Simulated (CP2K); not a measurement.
# CH8OPSi+ (SMILES CO[SiH2][PH3+]): a chain of runs

Aim: a geometry optimisation (GFN0-xTB), then a short trajectory (GFN0-xTB) of CH8OPSi+. 

Program for the calculation: CP2K 2026.2.

3 further runs of the same task are left out: 3 set aside as unsound or not needed.

**1. Starting point**

CH8OPSi+: 12 atoms, total charge +1, spin state singlet. As SMILES, `CO[SiH2][PH3+]`. Geometry: relaxed at GFN2-xTB. This is one conformer, not always the lowest. The run starts from this shape.

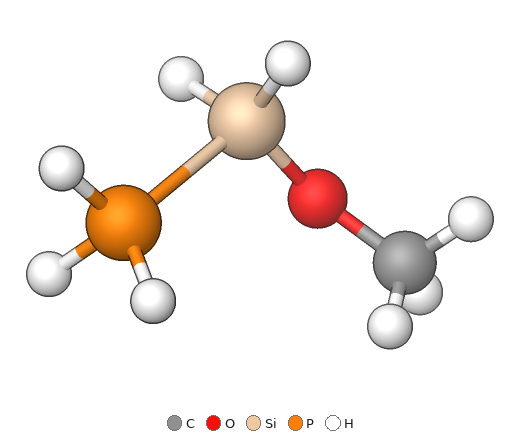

Viewed from a chosen angle; carbon grey, oxygen red, silicon light orange, phosphorus orange, hydrogen white.

**2. A geometry optimisation at GFN0-xTB (run 1)**

Input file molecule.xyz:

```xyz
12

C     -1.365920     1.485330     0.903550
O     -1.210360     0.232470     0.273410
Si    -0.380720    -1.107580     0.247040
P      1.606110    -0.681930    -1.070200
H     -1.480380     1.356610     1.979070
H     -0.503330     2.120080     0.700470
H     -2.264380     1.947380     0.494300
H     -1.125750    -1.952780    -0.663030
H      0.291290    -1.568930     1.456820
H      2.452770     0.375730    -0.807070
H      2.530970    -1.703290    -1.086430
H      1.449700    -0.503100    -2.427930
```

Input file calc.inp:

```
&GLOBAL
  PROJECT_NAME calc
  RUN_TYPE GEO_OPT
  PRINT_LEVEL LOW
&END GLOBAL
&MOTION
  &GEO_OPT
    OPTIMIZER BFGS
    MAX_ITER 100
    MAX_FORCE 4.5E-04
    RMS_FORCE 3.0E-04
  &END GEO_OPT
  &PRINT
    &TRAJECTORY
      &EACH
        GEO_OPT 1
      &END EACH
    &END TRAJECTORY
    &FORCES ON
      &EACH
        GEO_OPT 1
      &END EACH
    &END FORCES
    &RESTART OFF
    &END RESTART
    &RESTART_HISTORY OFF
    &END RESTART_HISTORY
  &END PRINT
&END MOTION
&FORCE_EVAL
  METHOD QS
  &DFT
    CHARGE 1
    MULTIPLICITY 1
    &QS
      METHOD XTB
      EPS_DEFAULT 1.0E-10
      &XTB
        GFN_TYPE 0
        CHECK_ATOMIC_CHARGES F
      &END XTB
    &END QS
    &POISSON
      PERIODIC NONE
      POISSON_SOLVER ANALYTIC
    &END POISSON
    &SCF
      SCF_GUESS ATOMIC
      EPS_SCF 1.0E-07
      MAX_SCF 150
      ADDED_MOS 2
      &DIAGONALIZATION
        ALGORITHM STANDARD
      &END DIAGONALIZATION
      &MIXING
        METHOD DIRECT_P_MIXING
        ALPHA 0.4
      &END MIXING
      &SMEAR ON
        METHOD FERMI_DIRAC
        ELECTRONIC_TEMPERATURE [K] 300
      &END SMEAR
    &END SCF
    &PRINT
      &MOMENTS
        PERIODIC F
        REFERENCE COM
        MAX_MOMENT 1
      &END MOMENTS
      &MULLIKEN OFF
      &END MULLIKEN
      &HIRSHFELD OFF
      &END HIRSHFELD
    &END PRINT
  &END DFT
  &SUBSYS
    &CELL
      ABC [angstrom] 20.8 20.1 20.4
      PERIODIC NONE
    &END CELL
    &TOPOLOGY
      COORD_FILE_NAME molecule.xyz
      COORD_FILE_FORMAT XYZ
      &CENTER_COORDINATES
      &END CENTER_COORDINATES
    &END TOPOLOGY
  &END SUBSYS
&END FORCE_EVAL
```

On the command line:

```
$ OMP_NUM_THREADS=1 cp2k.psmp -i calc.inp -o calc.out
```

Output:

```text
CP2K| version string:                                       CP2K version 2026.2
[...]
 GLOBAL| Method name                                                        CP2K
[...]
 GLOBAL| Run type                                                        GEO_OPT
[...]
                             - Atoms:                                         12
[...]
                             - Spherical basis functions:                     42
[...]
 Number of electrons:                                                         26
[...]
 ENERGY| Total FORCE_EVAL ( QS ) energy [hartree]            -12.415040740111133
[...]
 OPT| Step number                                                              0
[...]
 OPT| Total energy [hartree]                                      -12.4150407401
[...]
 OPT| Step number                                                             55
[...]
 OPT| Total energy [hartree]                                      -12.4216110450
[...]
 OPT| Step number                                                             56
[...]
 OPT| Total energy [hartree]                                      -12.4216110694
[...]
 ***                    GEOMETRY OPTIMIZATION COMPLETED                      ***
[...]
  Fermi energy:                                                -0.27208809578244
[...]
 TB_DIPOLE| Moment [Debye]          4.59635758      -0.99356745      -1.83722703
 TB_DIPOLE| Derivative [a.u.]       0.00000000       0.00000000       0.00000000
 ENERGY| Total FORCE_EVAL ( QS ) energy [hartree]            -12.421611069383083
[...]
```

It took 1.5 s on 1 thread of Intel Xeon 6975P-C (Granite Rapids), shared host; peak memory 0.19 GiB.

Step by step:

```tsv
step	energy from the first frame kept (eV)	largest force (eV/Å)
1	0.0000	0.5536
4	-0.0461	0.0588
7	-0.0510	0.1626
10	-0.0546	0.0600
13	-0.0554	0.0324
16	-0.0557	0.0300
19	-0.0559	0.0192
22	-0.0560	0.0232
25	-0.0563	0.0375
28	-0.0569	0.0415
31	-0.0573	0.0294
34	-0.0574	0.0112
37	-0.0575	0.0148
40	-0.0576	0.0121
43	-0.0576	0.0165
46	-0.0577	0.0120
49	-0.0577	0.0100
52	-0.0578	0.0095
55	-0.0578	0.0027
57	-0.0578	0.0017
```

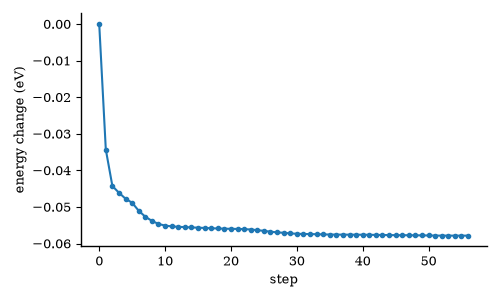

Energy along the run.

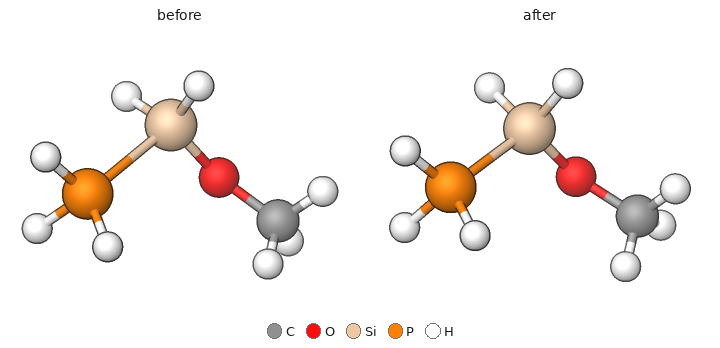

Before and after, at one scale.

After the run. Bond lengths: C1–O2 1.416 Å, O2–Si3 1.582 Å, Si3–P4 2.264 Å, C1–H5 1.099 Å, C1–H6 1.099 Å, C1–H7 1.100 Å, Si3–H8 1.464 Å, Si3–H9 1.458 Å, P4–H10 1.377 Å, P4–H11 1.377 Å, P4–H12 1.378 Å. Some angles: C1–O2–Si3 134.7°, O2–Si3–P4 113.9°, O2–C1–H5 112.4°, O2–C1–H6 111.2°, O2–C1–H7 107.3°, O2–Si3–H8 103.2°, O2–Si3–H9 115.2°, P4–Si3–H8 106.3°, P4–Si3–H9 106.9°, Si3–P4–H10 118.0°.

**3. Molecular dynamics at GFN0-xTB (NVT dynamics, thermostat CSVR) (run 2)**

Input file molecule.xyz:

```xyz
12

C      8.923138    11.421742    11.286616
O      9.006415    10.220310    10.541042
Si     9.966324     8.963381    10.561818
P     11.884229     9.254886     9.395316
H      9.120017    11.264438    12.356148
H      9.629384    12.174160    10.908717
H      7.899645    11.809083    11.170310
H      9.199225     7.945716     9.841625
H     10.343904     8.493498    11.889386
H     12.730032    10.268868     9.784409
H     12.778978     8.213354     9.294428
H     11.719254     9.566780     8.063334
```

Input file job.inp:

```
&FORCE_EVAL
  METHOD QUICKSTEP
  &DFT
    CHARGE 1
    &QS
      METHOD XTB
      EPS_DEFAULT 1.0E-10
      &XTB
        GFN_TYPE 0
        CHECK_ATOMIC_CHARGES F
      &END XTB
    &END QS
    &POISSON
      PERIODIC NONE
      POISSON_SOLVER ANALYTIC
    &END POISSON
    &SCF
      SCF_GUESS ATOMIC
      EPS_SCF 1.0E-07
      MAX_SCF 150
      ADDED_MOS 2
      &DIAGONALIZATION
        ALGORITHM STANDARD
      &END DIAGONALIZATION
      &MIXING
        METHOD DIRECT_P_MIXING
        ALPHA 0.4
      &END MIXING
      &SMEAR ON
        METHOD FERMI_DIRAC
        ELECTRONIC_TEMPERATURE [K] 300
      &END SMEAR
    &END SCF
    &PRINT
      &MOMENTS
        PERIODIC F
        REFERENCE COM
        MAX_MOMENT 1
      &END MOMENTS
      &MULLIKEN OFF
      &END MULLIKEN
      &HIRSHFELD OFF
      &END HIRSHFELD
    &END PRINT
  &END DFT
  &SUBSYS
    &CELL
      ABC 20.9 20.2 20.3
      PERIODIC NONE
    &END CELL
    &TOPOLOGY
      COORD_FILE_NAME molecule.xyz
      COORD_FILE_FORMAT XYZ
      &CENTER_COORDINATES
      &END CENTER_COORDINATES
    &END TOPOLOGY
  &END SUBSYS
&END FORCE_EVAL

&MOTION
  &MD
    ENSEMBLE NVT
    STEPS 30
    TIMESTEP 0.25
    TEMPERATURE 800
    &THERMOSTAT
      TYPE CSVR
      REGION GLOBAL
      &CSVR
        TIMECON [fs] 50
      &END CSVR
    &END THERMOSTAT
  &END MD
  &PRINT
    &TRAJECTORY
      &EACH
        MD 1
      &END EACH
    &END TRAJECTORY
    &FORCES ON
      &EACH
        MD 1
      &END EACH
    &END FORCES
    &RESTART OFF
    &END RESTART
    &RESTART_HISTORY OFF
    &END RESTART_HISTORY
  &END PRINT
&END MOTION

&GLOBAL
  PROJECT_NAME job
  RUN_TYPE MD
  PRINT_LEVEL LOW
  SEED 570
&END GLOBAL
```

On the command line:

```
$ OMP_NUM_THREADS=1 cp2k.psmp -i job.inp > job.out 2>&1
```

Output:

```text
CP2K| version string:                                       CP2K version 2026.2
[...]
 GLOBAL| Method name                                                        CP2K
[...]
 GLOBAL| Run type                                                             MD
[...]
                             - Atoms:                                         12
[...]
                             - Spherical basis functions:                     42
[...]
 Number of electrons:                                                         26
[...]
 ENERGY| Total FORCE_EVAL ( QS ) energy [hartree]            -12.421611069370723
[...]
 MD| Step number                                                               1
[...]
  Fermi energy:                                                -0.28600586509190
[...]
 TB_DIPOLE| Moment [Debye]          3.87232689      -1.51791831      -1.24280518
 TB_DIPOLE| Derivative [a.u.]       0.00008279      -0.00027953       0.00021803
 EEQ| Molecular solver time[s]                                             0.000
[...]
 ENERGY| Total FORCE_EVAL ( QS ) energy [hartree]            -12.400230871539414
[...]
 MD| Temperature [K]                             455.352124           612.649791
[...]
```

Run time: 1.2 s. Hardware: 1 thread of Intel Xeon 6975P-C (Granite Rapids), shared host; peak memory 0.18 GiB.

The path in brief:

```tsv
step	potential energy change (eV)	largest force (eV/Å)	temperature (K)
0	0.0000	0.0017	800
2	0.0147	0.5814	811
4	0.0565	1.1161	749
6	0.1177	1.5915	748
8	0.1917	2.0178	712
10	0.2641	2.3257	626
12	0.3265	2.4923	580
14	0.3746	2.6077	569
16	0.4108	2.7545	584
18	0.4375	2.9039	577
20	0.4598	3.0551	562
22	0.4819	3.1957	561
24	0.5064	3.3099	531
26	0.5322	3.3833	513
28	0.5581	3.4115	496
30	0.5818	3.3912	455
```

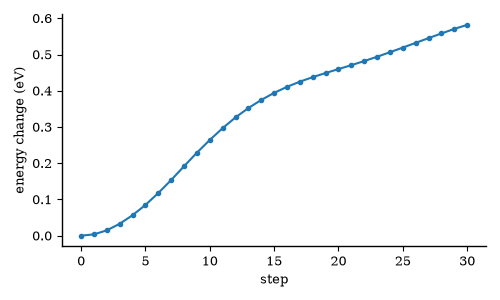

Energy along the run.

**4. Results**

```
                                           quantity         value
           run 1, GFN0-xTB: total energy at the end  -12.42161 Eh
                 run 1, GFN0-xTB: dispersion energy  -7.27 kJ/mol
run 2, GFN0-xTB: potential energy of the last frame  -12.40023 Eh
```

In words: The optimisation (run 1, GFN0-xTB) took 56 steps and changed the energy by -0.179 eV. The run spans only 8 fs, so it is not equilibrated: the temperature averages 539 K over its second half, against 800 K at the start, as kinetic energy flows into the vibrations of a start near a minimum.
